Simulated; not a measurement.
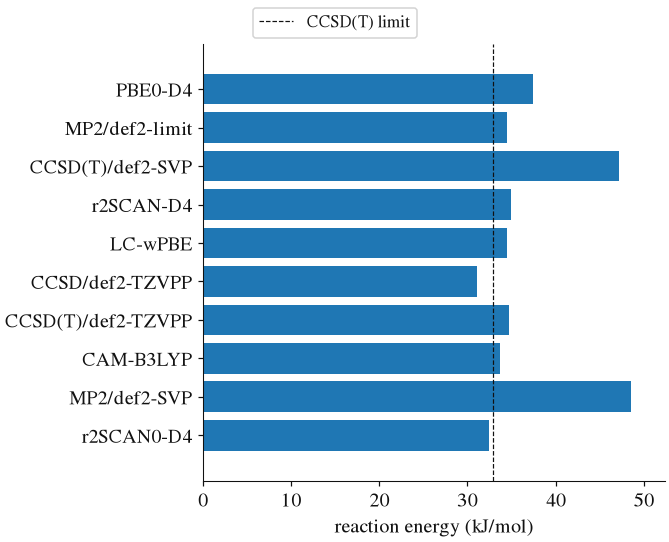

Electronic reaction energy of C₂H₇Cl₂NOZr (C[NH][Zr]([Cl])([Cl])[O]C) + CH₃AlF₂ ([CH3][Al]([F])[F]) → C₂H₆Cl₂OZr (C[O][Zr]([CH3])([Cl])[Cl]) + CH₄AlF₂N (C[NH][Al]([F])[F]) (SMILES in brackets) at several levels (functionals in def2-TZVPP unless a basis is named), isolated molecules at PBE0-D4 triple-zeta geometries, minima by their frequencies, no zero-point or thermal terms. The line is frozen-core CCSD(T) at the basis limit (MP2 extrapolated from triple and quadruple zeta, plus CCSD(T) less MP2 in a smaller set). No dispersion term is added to LC-wPBE and CAM-B3LYP. The distance of CCSD(T)/def2-SVP, CCSD/def2-TZVPP, CCSD(T)/def2-TZVPP and MP2/def2-SVP to the limit includes basis error. Core potentials past Kr.

Which level comes closest to the line (CCSD(T) limit), and which misses most?

Answer. Closest r2SCAN0-D4 (32.4 kJ/mol), against 32.9 kJ/mol; farthest MP2/def2-SVP (48.5 kJ/mol).

What range do the values span, the line included?

Answer. From 31.1 kJ/mol (CCSD/def2-TZVPP) to 48.5 kJ/mol (MP2/def2-SVP).

Known limits of this run: outer-core shells are correlated without core-valence functions, which makes the correlated values less sure; one conformer of each flexible molecule.
